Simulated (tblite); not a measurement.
```xyz
16
charge 0, multiplicity 1
N    -1.0620    1.8929   -1.7759
C    -1.3662    0.9412   -1.2083
C    -1.6802   -0.2201   -0.4841
C    -2.1197   -0.0315    0.9887
Si   -0.4277   -0.8341    0.8291
C     1.1240    0.2015    1.0941
Si    2.4836   -0.0367   -0.2274
H    -2.2508   -0.9374   -1.0618
H    -2.2020    1.0004    1.3051
H    -2.9951   -0.5998    1.2709
H    -0.3665   -2.2815    0.9652
H     1.5361   -0.0179    2.0785
H     0.8389    1.2538    1.1035
H     2.8965   -1.4444   -0.2039
H     1.9548    0.3160   -1.5401
H     3.6289    0.8065    0.1225
```

Describe the molecule in this file.

Formula C₄H₉NSi₂. As SMILES it reads `N#C[C@@H]1C[Si@@H]1C[SiH3]`. Independent rings (smallest set): 1 of 3 members. Among its groups: nitrile, Si–H bond. This geometry has C1 symmetry. Coordination, clear cases only: 1 C linear; 1 C tetrahedral; 1 Si tetrahedral.

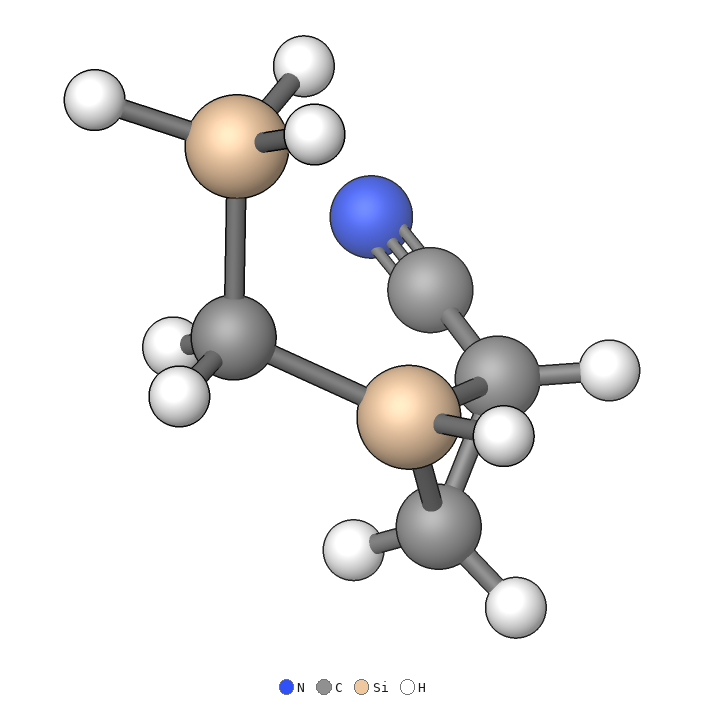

(Drawn from a calculation with tblite.)

Cost: the GFN2-xTB harmonic vibrations run behind this (16 atoms in its input) took 0.98 s on one thread of Arm Neoverse N1, with a peak memory of 0.18 GiB. The host was shared with other jobs, which can slow a run.
